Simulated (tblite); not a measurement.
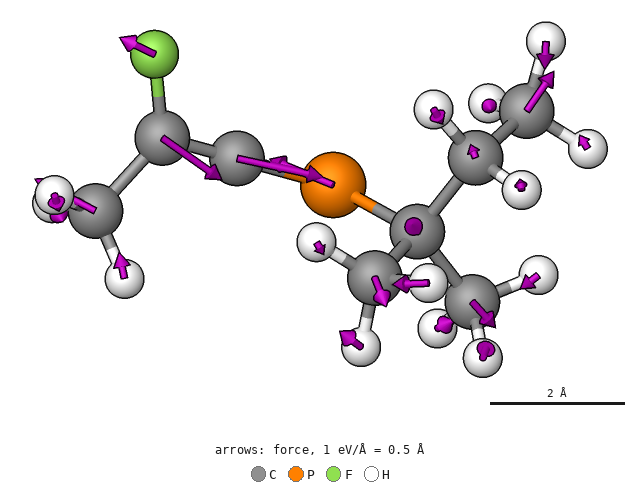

Starting geometry of C8H14FP with the computed forces as purple arrows. Style: ball-and-stick. Shown face on.

All numbers below come from GFN2-xTB geometry optimisation, gas phase in tblite 0.8.0. 

Is this structure relaxed? If not, where do the atoms go?

Answer. It isn't relaxed: the largest force vector, on a C atom, is 2.68 eV/Å. The final displacements have little in common with the starting forces (cosine between the two patterns 0.14). After 214 geometry steps the energy has fallen by 104.9 kJ/mol. The atom that moves furthest after the best rigid fit is an H atom (1.22 Å). Largest moves by element: H 1.22 Å, F 0.82 Å, P 0.71 Å, C 0.52 Å. Near-neighbour distances that change, for instance: C–P 1.855 → 1.914 Å, C–H 1.132 → 1.090 Å, C–P 1.672 → 1.634 Å, C–F 1.335 → 1.370 Å. Among the angles between lasting bonds that change: C–C–F 126.7° → 112.3°, C–P–C 112.7° → 100.4°, C–C–C 116.4° → 127.3°. Among other motions, groups turn about C–C by about 45°, C–C by about 30°, C–P by about 30°. Cost: 2.1 s on 1 thread of Arm Neoverse V1, with other jobs on the host.
